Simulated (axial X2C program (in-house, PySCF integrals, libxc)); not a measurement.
Relativistic diatomic calculation, with input and output: GaS⁺

System: GaS⁺, single determinant with Ω = 1 (not the lowest found). The distance is the PBE0 minimum at charge 1.
Method: expectation values, HF and Kohn-Sham, two-component X2C with atomic mean-field Coulomb and Gaunt terms, Ga dyall-cv3z, S dyall-av3z (cores contracted) (axial X2C program (in-house, PySCF integrals, libxc)).

## Input file
```
{"zs": [31, 16], "q": 1, "bas": ["dyall-cv3z", "dyall-av3z"], "r0": 2.11, "levels": ["PBE0", "HF", "BP86", "r2SCAN", "PBE50"], "nst": 3}
```

The line is the task of a batch: nuclear charges, charge, bases, the levels to run, a first guess of the distance and further settings. This report covers the levels named above. The log is that of the reference distance, started from orbitals converged before.

Hardware: 1 thread of Arm Neoverse V2, 112 GiB of memory available, shared host.

Launched within a batch (the task file carries these settings):
```bash
python <driver script> task.json out
```

## The program's output
```
two-component X2C + atomic mean field  PBE0
basis functions 170  fitting functions 942  grid points 5081
iter        total energy     max residual
   1      -2341.835593291     6.88e-06
   2      -2341.835593291     8.48e-06
converged
one-electron -3473.22823675  Coulomb 1119.24745712  exact exchange -24.82382892  xc functional -76.39476879  nuclear repulsion 114.06862087  atomic mean-field constant -0.70483681
```

## Expectation values by level of theory

```tsv
quantity	PBE0	HF	BP86	r2SCAN	PBE50
effective field for an electron dipole moment (GV/cm)	−3.13	−4.09	−2.76	−3.26	−3.49
field gradient at the first nucleus (a.u.)	−1.66	−2.16	−1.47	−1.68	−1.85
field gradient at the second nucleus (a.u.)	1.35	1.46	1.30	1.24	1.40
A∥/gI, first nucleus (MHz)	1210	1000	1230	1290	1190
A∥/gI, second nucleus (MHz)	683	628	704	650	666
```

Each column comes from one determinant with 2 or more unpaired spinors, which can mix states, in a basis with contracted cores. Its net spin projection is 0.00, less than that of parallel spins, so it mixes states of different spin, and the effective field and the spin part of A∥ belong to no true state.

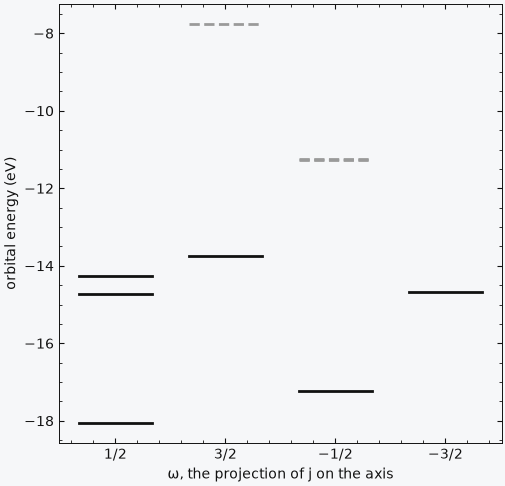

Orbital energies (PBE0) near the frontier at 2.30 Å, filled (solid) and empty (dashed). The highest filled spinor (3/2; 88 % S p, 8 % Ga p) lies at −13.74 eV, the lowest empty one (−1/2; 75 % S p, 14 % Ga p) at −11.28 eV.

## Results in brief

- outcome: converged; the determinant mixes spin states
- wall time: 2.7 s
- peak memory: 0.31 GiB
